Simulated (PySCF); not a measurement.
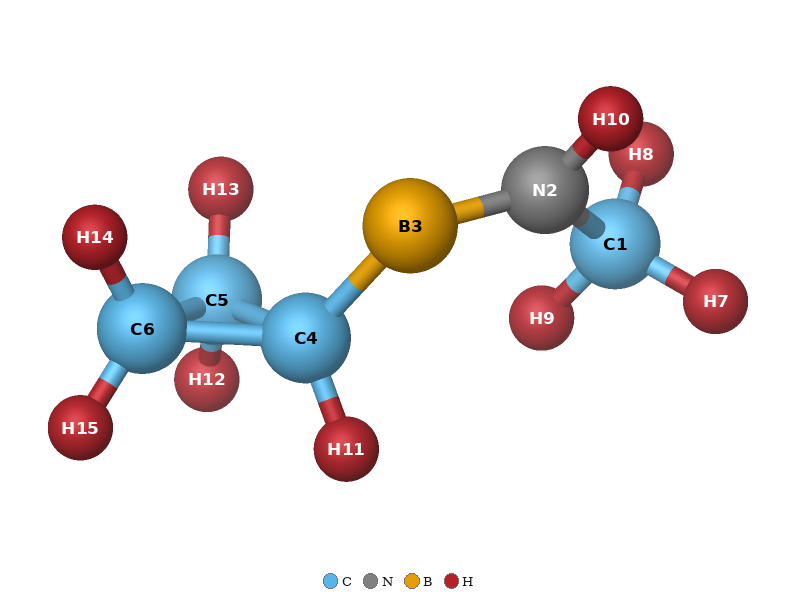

State: neutral, doublet. The computed structure is the end point of a GFN2-xTB optimisation. No frequency run is at hand to confirm it as a minimum. Level of theory: UKS B3LYP, pcH-1 on B C H N, non-relativistic (PySCF 2.14.0). Fermi-contact and spin-dipolar terms alone, no spin-orbit part.

### Which nucleus has the largest dipolar (anisotropic) hyperfine coupling?

11B at B3: principal values −40.5, −35.7, 76.2 MHz.

List the isotropic and dipolar parts for the nuclei with the largest dipolar parts, one of each equivalent set.

```tsv
atom	isotope	a_iso (MHz)	dipolar part (MHz)
B3	11B	411.8	−40.5, −35.7, 76.2
H10	1H	38.5	−6.6, −5.0, 11.6
C4	13C	59.9	−6.0, −4.6, 10.5
C1	13C	46.9	−4.5, −4.0, 8.5
H11	1H	12.3	−4.9, −2.4, 7.3
H14	1H	−0.6	−3.8, −1.9, 5.7
C5	13C	8.4	−2.9, −2.5, 5.5
C6	13C	21.7	−2.6, −2.3, 4.9
```

The geometry is semi-empirical. Around B such bond lengths and angles can be off by a tenth of an ångström or more and by several degrees, and values that hang on the shape move with them.

The PySCF run behind this (15 atoms in its input) took 37 s on one thread of Arm Neoverse V2, with a peak memory of 0.87 GiB. The host was shared with other jobs, which can slow a run.
